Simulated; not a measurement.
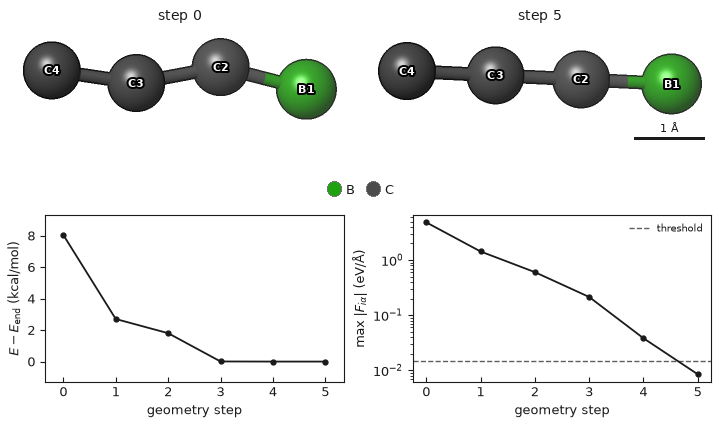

First and last geometry of a relaxation of BC$_{3}$ (multiplicity 2), with the history of the run. The picture is a ball-and-stick view, seen from a free direction.

The run was meant to prepare an end point of a later path (torsion) calculation, from a guessed geometry; whether the relaxed structure still is that end point isn't judged here.

These are results of UKS r2SCANh-D4/STO-3G, not measurements. Settings: collinear spin; force threshold 0.015 eV/Å; at most 40 steps.

### Read the history and describe the run.

It converged. The atom that moves furthest after the best rigid fit is C2 (0.18 Å). By element the largest moves are C 0.18 Å, B 0.11 Å. Some distances before and after: C3–C4 1.260 → 1.342 Å, B1–C2 1.349 → 1.373 Å, C2–C3 1.324 → 1.302 Å. Bond angles that change, for instance: B1–C2–C3 156.3° → 179.9°, C2–C3–C4 159.9° → 179.8°. The energy falls by 8.04 kcal/mol in 5 geometry steps. The largest force component goes from 4.8 to 0.0085 eV/Å.

```
step  E − E(0), kcal/mol  largest force component, eV/Å
   0                0.00                         4.8340
   1               -5.34                         1.4329
   2               -6.24                         0.6044
   3               -8.04                         0.2143
   4               -8.04                         0.0382
   5               -8.04                         0.0085
```

Limits of the set-up: STO-3G is a minimal basis, so the numbers are rough.

Cost: the r2SCANh-D4/STO-3G relaxation behind this (4 atoms in its input) took 94 s of wall time on one thread (processor not recorded). The command was `dft run input.yaml --threads 1 --pin off --max-ram 2048MiB --backend cpu --events-out ev --progress --plain --runs-dir out`. The program was a development build.
